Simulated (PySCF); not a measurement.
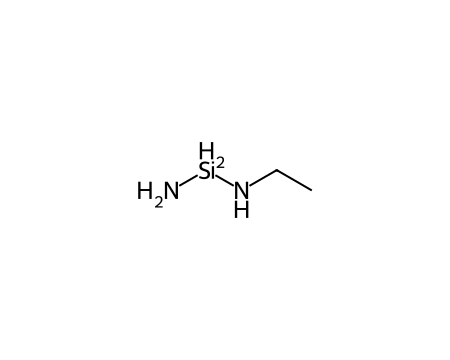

The drawing above gives the connectivity. Computed geometry: PBE0-D3(BJ)/def2-SVP optimisation. No frequency run is at hand to confirm it as a minimum.

What does the molecule look like in three dimensions?

Formula C₂H₁₀N₂Si. SMILES: `CCN[SiH2]N`. It has no ring. Among its groups: Si–H bond, Si–N bond. This geometry has C1 symmetry. Coordination, clear cases only: 2 C tetrahedral; 1 Si tetrahedral.

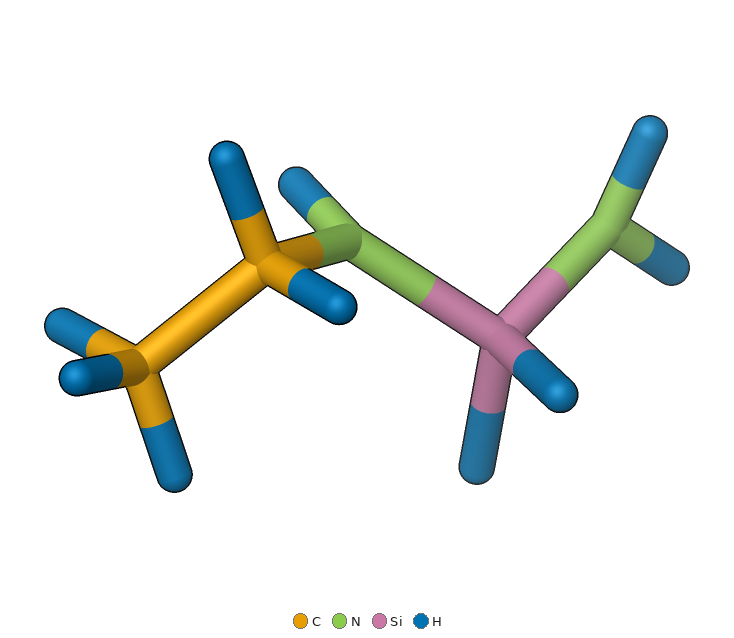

Run time: the PBE0-D3(BJ)/def2-SVP geometry optimisation behind this (15 atoms in its input) took 59 s (wall time) on one thread of Intel Xeon Platinum 8259CL, with a peak memory of 0.53 GiB. The host was shared, so the time is rough.
